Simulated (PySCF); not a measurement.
# C₃H₁₀AsCuO (SMILES C[As](C)(C)->[Cu][OH]): what the fields show

Input

```
{"job": {"kind": "uv", "xc": "CAM-B3LYP", "basis": "def2-SVPD", "ip": false, "nstates": 15}, "charge": 0, "multiplicity": 1}
Cu     0.026693    -0.017548    -2.329403
As    -0.033445     0.028609    -0.075356
C     -1.146854    -1.291444     0.816474
C      1.658954    -0.230803     0.844002
C     -0.662150     1.670192     0.752658
H     -1.090502    -1.178833     1.908938
H     -0.810632    -2.298153     0.531586
H     -2.186874    -1.166603     0.485869
H      2.078854    -1.205022     0.557596
H      2.361392     0.553869     0.530765
H      1.524502    -0.192740     1.934646
H     -0.013020     2.500973     0.442701
H     -1.684180     1.880636     0.408156
H     -0.652917     1.584818     1.849014
O      0.033476     0.023023    -4.115106
H      0.562352    -0.694924    -4.476109
```

Launched as:

```sh
OMP_NUM_THREADS=1 python probes_run.py task.json out
```

Geometry: PBE0-D3(BJ)/def2-SVP.

Method: CAM-B3LYP/def2-SVPD, SCF density, gas phase (PySCF).

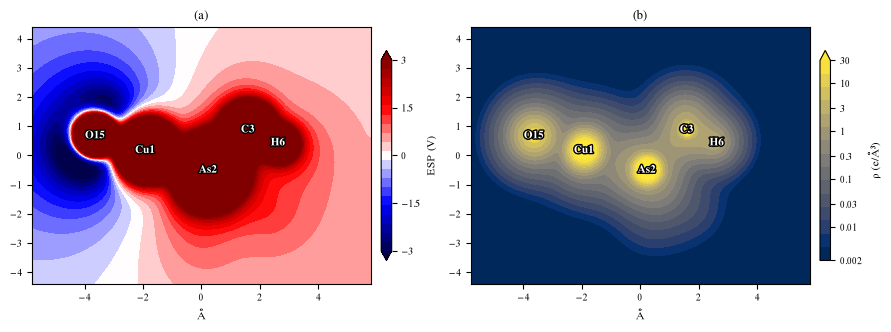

Figure 1. (a) electrostatic potential; (b) total electron density on the plane of atoms As2, C3 and H6.

**Interpret the plot.**

The plane passes through Cu, As, C, H and O nuclei.
Cu–O (1.79 Å): ρ is about 0.86 e/Å³ halfway.
C–As (1.94 Å): the density is about 0.98 e/Å³ at the midpoint.
Cu–As (2.26 Å): the density is about 0.62 e/Å³ at the midpoint.
C–H (1.10 Å): ρ is about 1.9 e/Å³ halfway.
In this plane, outside the dense part of the molecule, the potential is most negative (−3.7 V) near O15.

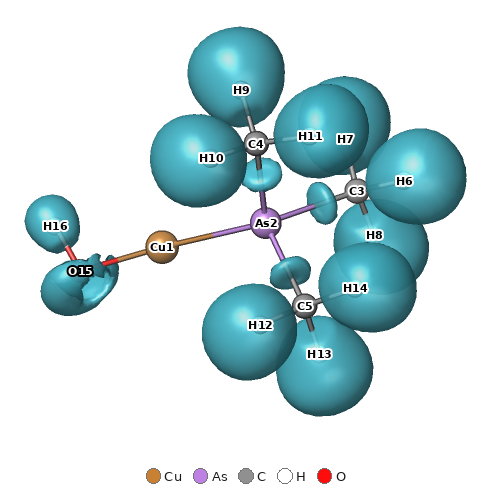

Figure 2. Isosurface of the ELF at 0.85 (cyan), seen at a tilt. Core shells and regions of very low density are left out.

**Identify the bonds, lone pairs and shells in this picture.**

The surface consists of three regions between bonded As–C atoms (shared pairs), ten regions around hydrogen nuclei and one lobe on O, pointing away from the bonds (lone pairs, which may merge into one lobe). Profiles from the grid: Cu–O (1.79 Å): the ELF peaks at about 0.85 in the valence shell of O, 0.6 Å from its nucleus, and is about 0.15 at the midpoint. C–As (1.94 Å): the ELF peaks at about 0.95 between the atoms, as expected for a shared electron pair.

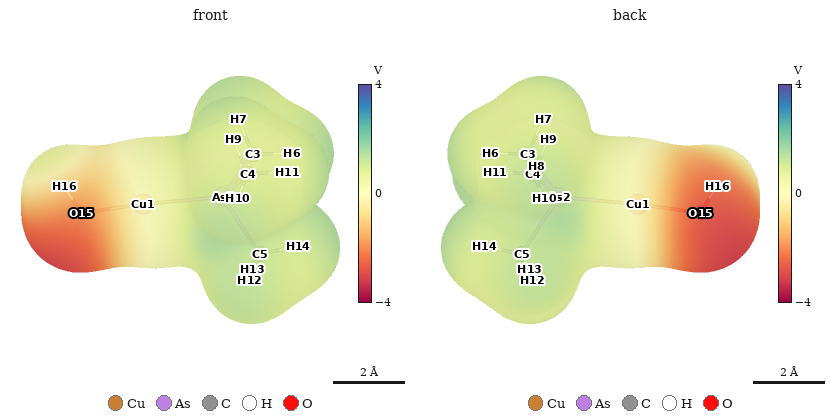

Figure 3. The electrostatic potential painted on the density surface at 0.002 e/bohr³, seen from the front and from behind; the colour scale runs from red (negative) to blue (positive).

**Where is the surface potential most negative and most positive?**

The most negative region (about −3.0 V, or −69 kcal/mol for a unit charge) lies over O15, the most positive (about +1.4 V, or +32 kcal/mol for a unit charge) over As2, H6, H11 and H14. O15 is a likely acceptor of a hydrogen bond.

**What dipole moment does the calculation give?**

Its dipole moment is 7.82 D.

The TDDFT CAM-B3LYP/def2-SVPD run behind this (16 atoms in its input) took 93 s of wall time on one thread of Intel Xeon Platinum 8375C, with a peak memory of 1.3 GiB. The host was shared with other jobs.
